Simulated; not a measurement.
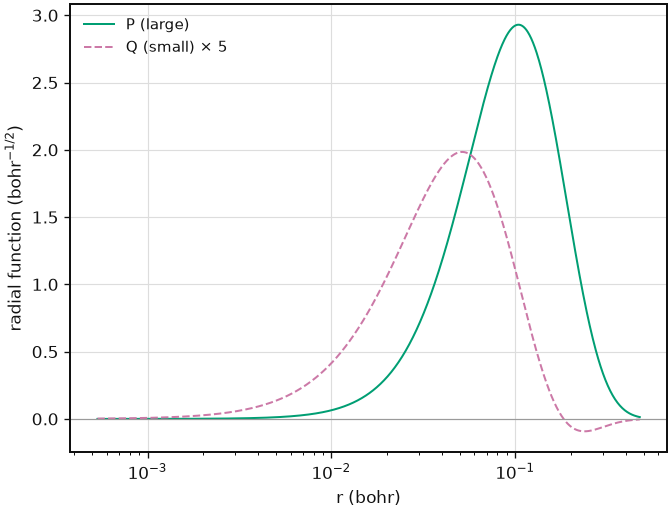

Pu⁷¹⁺ (Z = 94, 23 electrons) in the configuration [Ar] 3d5 (3d3/2: 4, 3d5/2: 1). Level of theory: Dirac Kohn-Sham, PBE, spin-unpolarised, spherical densities, finite nucleus. Computed with the in-house radial solver.

The plot shows the large and small radial components of the 3d3/2 spinor.

### What does the plot show?

The spinor has κ = 2: the large component has l = 2 and 0 radial nodes, the small one has l = 1. The small component carries 1.0 % of the norm; ⟨r⟩ = 0.123 bohr and the eigenvalue is −8860 eV.

Run time: the run behind this needed 0.09 s on one thread (processor not recorded).
